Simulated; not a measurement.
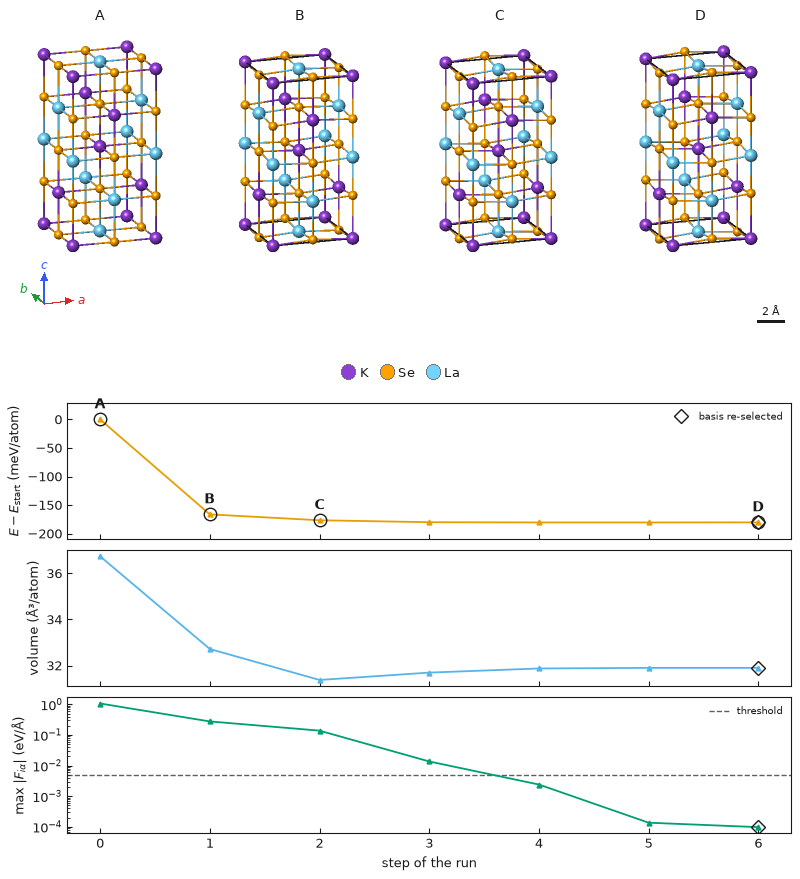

Frames of a relaxation of solid KLaSe2 (a generated structure, set up in I4_1/amd), marked on the history of the run. The picture is a ball-and-stick view of the conventional cell (2 times the calculation's cell), seen slightly off an axis. Lengths and directions refer to the drawn axes.

Computed with an electronic-structure code, DFT, PBE, plane waves, PAW. Settings: plane-wave cutoff 420 eV; k-point mesh 6 × 6 × 6; occupations fermi dirac; smearing width 0.02 eV; no spin polarisation; cell and atoms relaxed; force threshold 0.005 eV/Å.

**What happens along the run?**

The largest moves relative to the cell, 0.28 Å, are those of Se atoms. La and K stay in place. Cell: a = b 6.649 → 6.252 Å (−6.0 %), c 13.298 → 13.056 Å (−1.8 %). Volume −13.2 %. Near-neighbour distances that change, for instance: La–Se 3.324 → 2.981 Å, K–Se 3.324 → 3.547 Å, K–Se 3.324 → 3.139 Å, La–Se 3.324 → 3.139 Å. Among the angles between lasting bonds that change: Se–La–Se 180.0° → 169.7°, La–Se–La 180.0° → 169.7°, K–Se–K 180.0° → 169.7°. The space group stays I4_1/amd (No. 141). Over 5 accepted moves (6 points after the start) the energy falls by 180 meV per atom. The largest force component goes from 1.1 to under 0.0001 eV/Å. Pressure: −5.42 GPa at the start and 0.00 GPa at the end. At 1 point the geometry stayed and the basis and grid were re-selected for the new cell (energy shift of 0.1 meV per atom at most each time). The run took 71 s on 2 threads of AMD EPYC 7R13 Processor (Zen 3) (shared host), peak memory 1.1 GiB. Energy changes below include the shifts from bases selected anew. From step 0 to 1: Se atoms move most (0.19 Å), volume −10.9 %, energy −166 meV per atom. From step 1 to 2: Se atoms move most (0.07 Å), volume −4.1 %, energy −10.3 meV per atom. From step 2 to 6: Se atoms move most (0.02 Å), volume +1.7 %, energy −3.7 meV per atom.

```json
{"step": "0", "E − E(0), meV/atom": "0.00", "largest force component, eV/Å": "1.0767", "pressure, GPa": "-5.42", "volume, Å³/atom": "36.739", "note": ""}
{"step": "1", "E − E(0), meV/atom": "-166.29", "largest force component, eV/Å": "0.2793", "pressure, GPa": "-1.52", "volume, Å³/atom": "32.718", "note": ""}
{"step": "2", "E − E(0), meV/atom": "-176.61", "largest force component, eV/Å": "0.1397", "pressure, GPa": "0.69", "volume, Å³/atom": "31.375", "note": ""}
{"step": "3", "E − E(0), meV/atom": "-180.02", "largest force component, eV/Å": "0.0137", "pressure, GPa": "0.13", "volume, Å³/atom": "31.693", "note": ""}
{"step": "4", "E − E(0), meV/atom": "-180.43", "largest force component, eV/Å": "0.0024", "pressure, GPa": "0.01", "volume, Å³/atom": "31.873", "note": ""}
{"step": "5", "E − E(0), meV/atom": "-180.44", "largest force component, eV/Å": "0.0001", "pressure, GPa": "0.00", "volume, Å³/atom": "31.899", "note": ""}
{"step": "6", "E − E(0), meV/atom": "-180.30", "largest force component, eV/Å": "0.0001", "pressure, GPa": "0.00", "volume, Å³/atom": "31.899", "note": "same geometry, new basis"}
```
